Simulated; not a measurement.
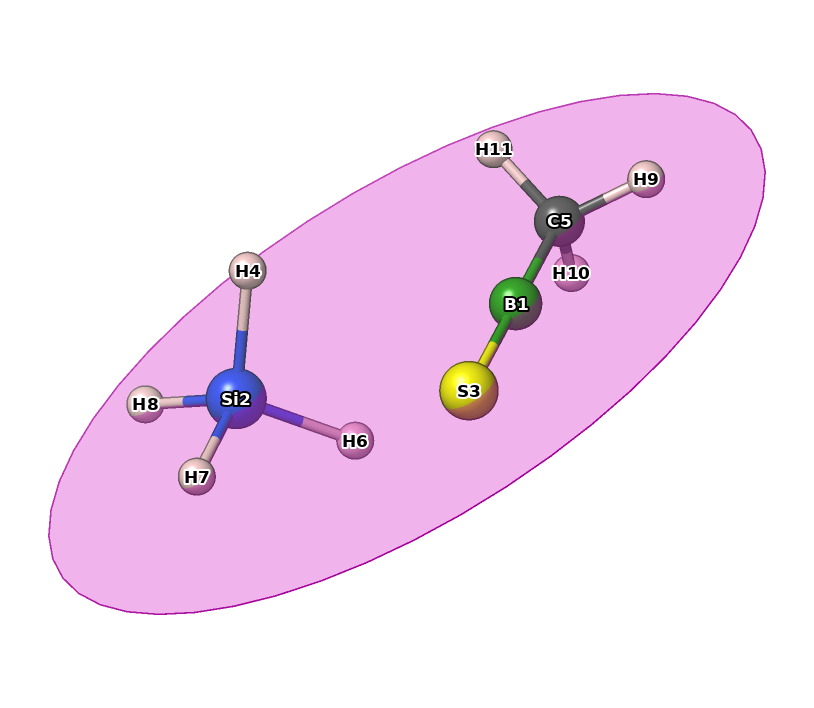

A disc through the centre of mass is drawn in. Depth is shown by fading: the farther an atom, the more it takes the colour of the background. The computed structure is the end point of a PBE0-D4/def2-TZVP optimisation.

Is the plane of the disc a mirror plane of the structure?

Yes. The reflection leaves B1, Si2, S3, C5, H7, H8, H9 in place and moves H4 ↔ H6; H10 ↔ H11. The point group is Cs.

Run time: the PBE0-D4/def2-TZVP run behind this (11 atoms in its input) needed 1.8 min of wall time on 4 threads of AMD EPYC 9R45. The host was shared, and the program was a development build.
